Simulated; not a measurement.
# Calculations on CH6ClSi

Part 1: Relaxation

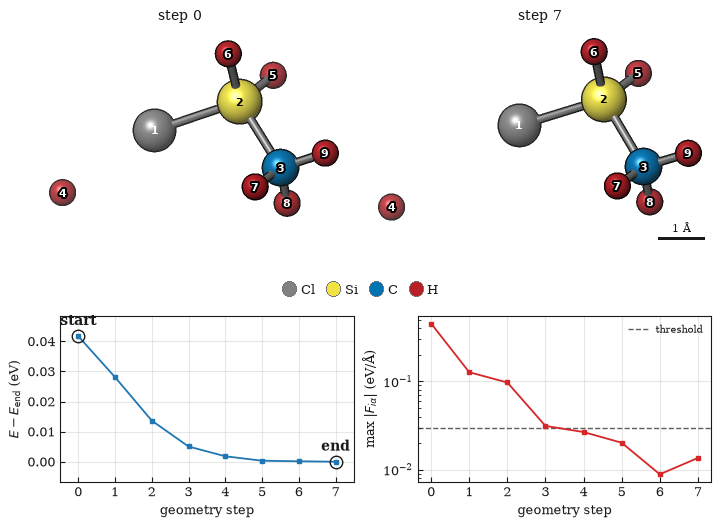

First and last geometry of a relaxation of CH6ClSi (multiplicity 2), with the history of the run. A ball-and-stick model, seen at a tilt.

The run was meant to prepare an end point of a later path (reaction) calculation, from a guessed geometry; whether the relaxed structure still is that end point isn't judged here.

Computed with an electronic-structure code, UKS PBE0/def2-SVP. Settings: collinear spin; force threshold 0.03 eV/Å; at most 50 steps.

### What do the curves and the structures tell?

It converged. Over 7 geometry steps the energy falls by 0.042 eV. The largest force component goes from 0.45 to 0.014 eV/Å. The atom that moves furthest after the best rigid fit is H4 (0.82 Å). Largest moves by element: H 0.82 Å, Cl 0.16 Å, Si 0.11 Å, C 0.08 Å. Some distances before and after: Cl1–Si2 2.113 → 2.079 Å.

| step | E − E(0), eV | largest force component, eV/Å |
| --- | --- | --- |
| 0 | 0.0000 | 0.4534 |
| 1 | -0.0136 | 0.1271 |
| 2 | -0.0281 | 0.0972 |
| 3 | -0.0367 | 0.0313 |
| 4 | -0.0399 | 0.0267 |
| 5 | -0.0414 | 0.0202 |
| 6 | -0.0416 | 0.0088 |
| 7 | -0.0418 | 0.0136 |

Limits of the set-up: the start holds two separate molecules, 2.6 Å apart at their closest, whose relative position is a soft coordinate and is computed without a dispersion correction.

Part 2: Relaxation

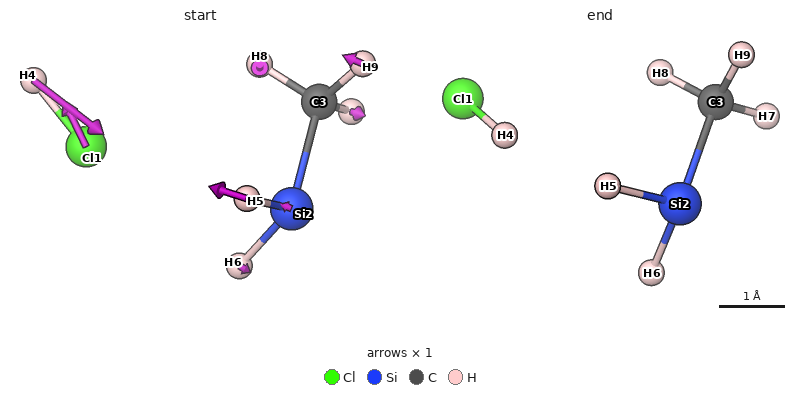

The structure of CH6ClSi (multiplicity 2) before (left) and after (right) a relaxation, at one scale. The purple arrows give the displacements, at their true length.

Style: ball-and-stick. Shown at a tilt.

The run was meant to prepare an end point of a later path (reaction) calculation, from a guessed geometry; whether the relaxed structure still is that end point isn't judged here.

These are results of UKS PBE0/def2-SVP, not measurements.

Input file:
```yaml
crystal:
  periodic: [false, false, false]
  atoms:
    - { symbol: Cl, position_ang: [1.153835, 0.425047, 2.124599] }
    - { symbol: Si, position_ang: [-0.783918, -1.189142, -0.207102] }
    - { symbol: C, position_ang: [-0.473229, 0.404242, -1.162624] }
    - { symbol: H, position_ang: [2.228575, 1.157183, 2.26392] }
    - { symbol: H, position_ang: [0.435355, -2.053121, -0.11858] }
    - { symbol: H, position_ang: [-1.336459, -0.941883, 1.162446] }
    - { symbol: H, position_ang: [-1.384441, 1.019297, -1.200061] }
    - { symbol: H, position_ang: [0.319565, 0.987182, -0.667199] }
    - { symbol: H, position_ang: [-0.159484, 0.191193, -2.195399] }
magnetization:
  spin_polarized: true
  initial_magnetization: 1
basis:
  gaussian: { orbitals: def2-SVP }
hamiltonian:
  xc: pbe0
relax:
  f_tol: 0.03
  max_steps: 50
```

Command:
```bash
dft run input.yaml --threads 2 --pin off --max-ram 3072MiB --backend cpu --events-out ev --progress --plain --runs-dir out
```

Question: Summarise the run.

Answer: Over 26 accepted moves (36 points after the start) the energy falls by 0.092 eV. Largest force component: 0.59 eV/Å at the start, 0.016 eV/Å at the end. The line search rejected the trial steps at points 2, 5, 8, 13, 19, 20, 24, 28 and more of the run, counted from 0. The forces were under the threshold at step 21 (counted from 0), but the run went on from there. The atom that moves furthest after the best rigid fit is H4 (1.60 Å). By element the largest moves are H 1.60 Å, Cl 0.85 Å, Si 0.20 Å, C 0.08 Å. Near-neighbour distances that change, for instance: Cl1–H4 1.308 → 1.292 Å, Si2–H5 1.497 → 1.506 Å.

Limits of the set-up: the start holds two separate molecules, 3.0 Å apart at their closest, whose relative position is a soft coordinate and is computed without a dispersion correction.

Part 3: Path

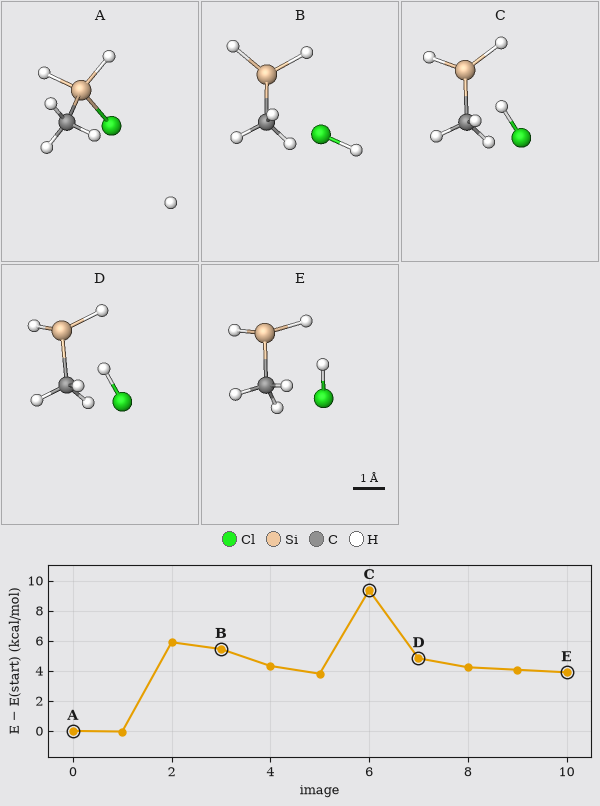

A nudged-elastic-band calculation for CH₆ClSi (multiplicity 2), made up at the start of CH₅ClSi and H. Images are numbered from 0 (start) to 10 (end). Frames A to E are images 0, 3, 6, 7, 10. A ball-and-stick model, seen from a free direction.

Method: UKS PBE0/def2-SVP. Settings: 9 movable images; climbing image; force threshold 0.03 eV/Å; iteration limit 60; starting path through a guess of the saddle point.

**Describe the mechanism and the energy profile.**

The energy climbs by 9.4 kcal/mol to image 6 and then falls by 5.5 kcal/mol, so the end point sits at +3.9 kcal/mol. The profile has 2 maxima (images 2, 6) with a dip at image 5 (+3.8 kcal/mol), so the process runs in steps. The path has more than one stage, and so few images may leave a stage unresolved. Breaking: Cl–Si (2.08 → 3.89 Å). Forming: Cl–H (3.60 → 1.29 Å). The band converged in 42 iterations. The largest component of the band force went from 270 to 0.027 eV/Å. The climbing image converged on the top of the path. Its vibrational analysis gives one imaginary mode (612i cm⁻¹), as a transition state must have.

Limits of the set-up: the start holds two separate molecules, 3.6 Å apart at their closest, whose relative position is a soft coordinate and is computed without a dispersion correction.

The run took 9.3 min on 2 threads of Intel(R) Xeon(R) Platinum 8488C (Sapphire Rapids), on a shared host, peak memory 0.24 GiB.
